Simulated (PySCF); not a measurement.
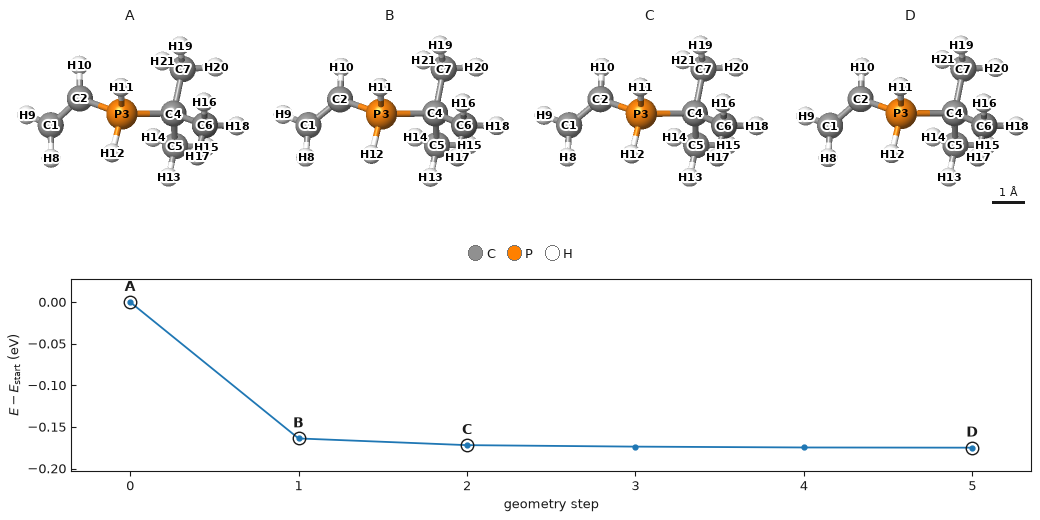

Frames of a relaxation of C₆H₁₄P (charge +1), marked on the history of the run. The picture is a ball-and-stick view, seen at a tilt.

The start comes from GFN2-xTB. Its atoms were then displaced at random by about 0.01 Å.

Level of theory: PBE0-D3(BJ)/def2-SVP geometry optimisation, gas phase (PySCF 2.14.0, density-fitted response routines). 

Q: What happens along the run?

A: After 5 geometry steps the energy has fallen by 0.175 eV. H10 moves most after the best rigid fit: 0.21 Å. Largest moves by element: H 0.21 Å, C 0.08 Å, P 0.03 Å. Among the contacts that change: C1–H9 1.050 → 1.095 Å, P3–H12 1.372 → 1.412 Å, P3–C4 1.800 → 1.838 Å, C7–H21 1.069 → 1.100 Å. Bond angles that change, for instance: H13–C5–H14 111.5° → 108.8°, C2–C1–H8 120.2° → 122.9°, C4–C5–H13 110.0° → 112.3°. The run took 89 s on 1 thread of Arm Neoverse V2, on a shared host. From step 0 to 1: H8 moves most (0.27 Å), energy −0.164 eV. From step 1 to 2: H8 moves most (0.06 Å), energy −0.008 eV. From step 2 to 5: H9 moves most (0.07 Å), energy −0.003 eV.
